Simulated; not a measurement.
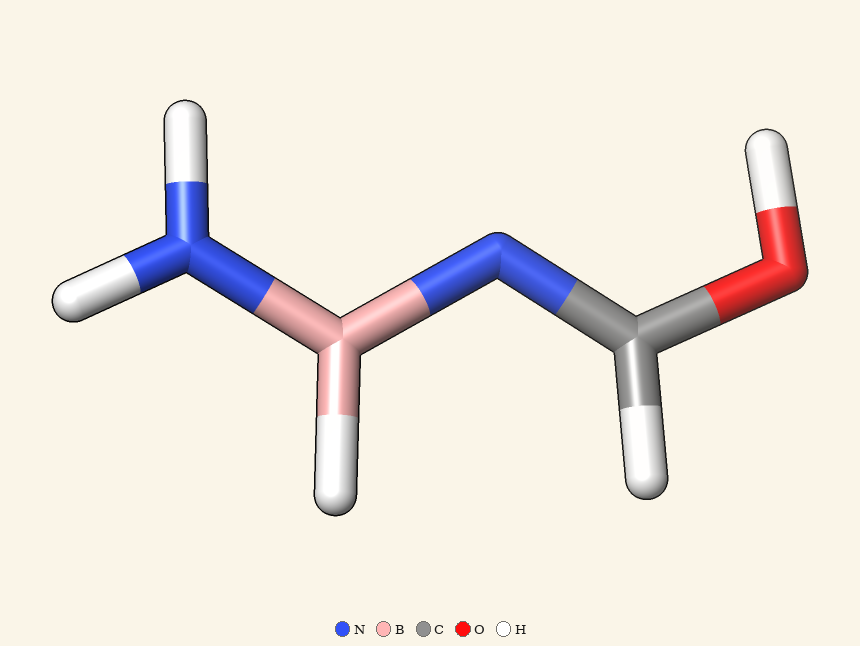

Starting geometry of the run.

Input file:

```yaml
crystal:
  periodic: [false, false, false]
  atoms:
    - {symbol: N, position_ang: [-1.863194, -0.793991, 0.360185]}
    - {symbol: B, position_ang: [-0.475382, -0.687761, 0.351233]}
    - {symbol: N, position_ang: [0.134009, 0.478988, -0.257726]}
    - {symbol: C, position_ang: [1.391159, 0.561751, -0.256437]}
    - {symbol: O, position_ang: [2.053201, 1.588552, -0.787710]}
    - {symbol: H, position_ang: [-2.356820, -1.569816, 0.762076]}
    - {symbol: H, position_ang: [-2.450915, -0.083870, -0.043947]}
    - {symbol: H, position_ang: [0.180770, -1.567702, 0.849434]}
    - {symbol: H, position_ang: [2.089701, -0.169162, 0.164574]}
    - {symbol: H, position_ang: [1.380673, 2.191711, -1.138682]}
basis:
  gaussian: {orbitals: "6-31G*"}
magnetization: {spin_polarized: true, initial_magnetization: 0}
hamiltonian: {xc: {name: PBE}}
md: {timestep: 1 fs, n_steps: 20, ensemble: nvt_nose_hoover, temperature: 1000, initial_velocities: maxwell_boltzmann, seed: 603}
```

It was started with:

```sh
dft run in.yaml --threads 2 --pin off --events-out ev --progress --plain --max-ram 4352MiB
```

Output (its end):

```
mean field -6814.37697195 eV, -250.4237347685 hartree, gradient 2.2e-5 eV, S^2 0.000000; 1 other end points of the search recorded, 0 dependent functions left out
the calculation of the forces begins
reference -6814.37699704 eV, -250.4237356906 hartree; 19, 19 occupied and 66, 66 virtual orbitals, 1023 factors
md step    20: t =    20.00 fs  T =   544.9 K  F+E_penalty+E_count = -6814.37697195 eV  E_kin = 0.563456 eV  conserved = -6813.82268664 eV  (32 SCF iters)
Total energy: -6814.37699704 eV, -250.4237356906 hartree
Atom 0 at    -1.936147    -0.886501     0.318098 Å, force     1.851509    -0.657202     1.278098 eV/Å
Atom 1 at    -0.504183    -0.587437     0.431004 Å, force    -1.011133    -1.209529     0.903604 eV/Å
Atom 2 at     0.151042     0.489890    -0.230051 Å, force    -0.195016     0.897532    -0.587550 eV/Å
Atom 3 at     1.414015     0.471105    -0.358408 Å, force     0.117373     2.907960    -1.114641 eV/Å
Atom 4 at     2.114507     1.658256    -0.773519 Å, force    -0.987374    -2.031230     0.728495 eV/Å
Atom 5 at    -2.412344    -1.531963     0.962249 Å, force     0.647796    -0.000038    -0.181390 eV/Å
Atom 6 at    -2.648566    -0.376252    -0.156503 Å, force    -0.248773     0.965278    -0.835578 eV/Å
Atom 7 at     0.305790    -1.209215     1.177105 Å, force    -1.298610    -0.167312    -0.276918 eV/Å
Atom 8 at     2.040685    -0.401244    -0.222458 Å, force     0.884837    -0.133925     0.040231 eV/Å
Atom 9 at     1.398367     2.351707    -0.832341 Å, force     0.239391    -0.571534     0.045648 eV/Å
Dipole moment:    -0.357542    -0.032337     0.025133 e Å
```

Self-consistency was reached.

The calculation behind this (10 atoms in its input) took 46 s on 2 threads of Arm Neoverse V1. The host was shared with other jobs. The program was a development build.
